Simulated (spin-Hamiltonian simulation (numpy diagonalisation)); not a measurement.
# Angular dependence of the EPR lines of V²⁺

Each point is a computed resonance of V²⁺ at 94 GHz for one direction of the field in the zx plane; larger points absorb more strongly. Spin S = 3/2; g = 1.9687; D = 1700 MHz. Nuclei are left out.

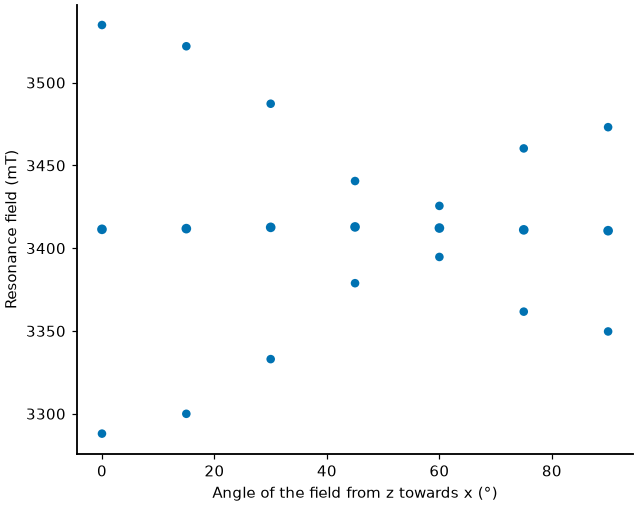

A spin of 3/2 has three allowed transitions in a strong field. With the field along z the lines run from 3288.0 to 3534.8 mT. Among the angles drawn the pattern is narrowest at 60°, near the magic angle of 54.7° at which 3 cos²θ − 1, and with it the first-order shift by D, vanishes.
